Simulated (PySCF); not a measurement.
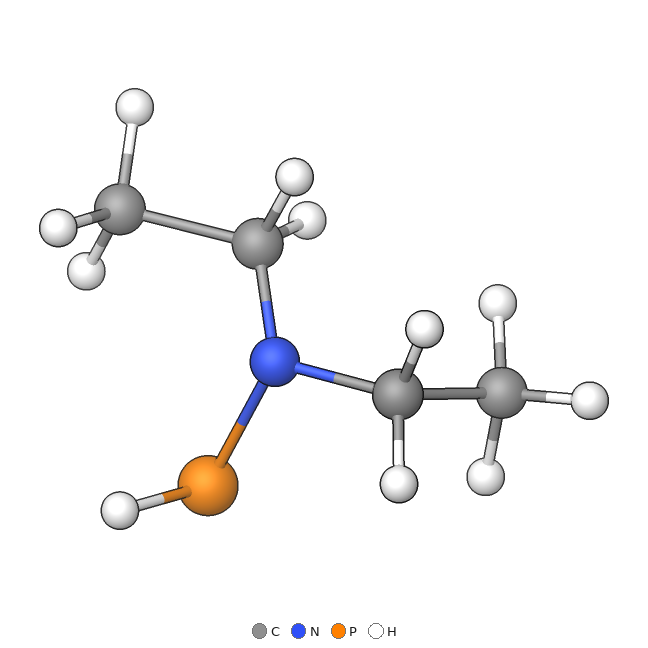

Charge −1, singlet. Geometry: a distorted geometry made from a computed GFN2-xTB structure, not a minimum. Method: B3LYP/def2-SVPD, gas phase (PySCF 2.14.0).

What does the calculation give?

The species is C4H11NP(-) (`CCN([PH-])CC`).
- mean static polarisability: 118.5 bohr³

Timing: the TDDFT B3LYP/def2-SVPD run behind this (17 atoms in its input) needed 57 s of wall time on one thread of AMD EPYC, with a peak memory of 0.8 GiB. The host was shared, so the time is rough.
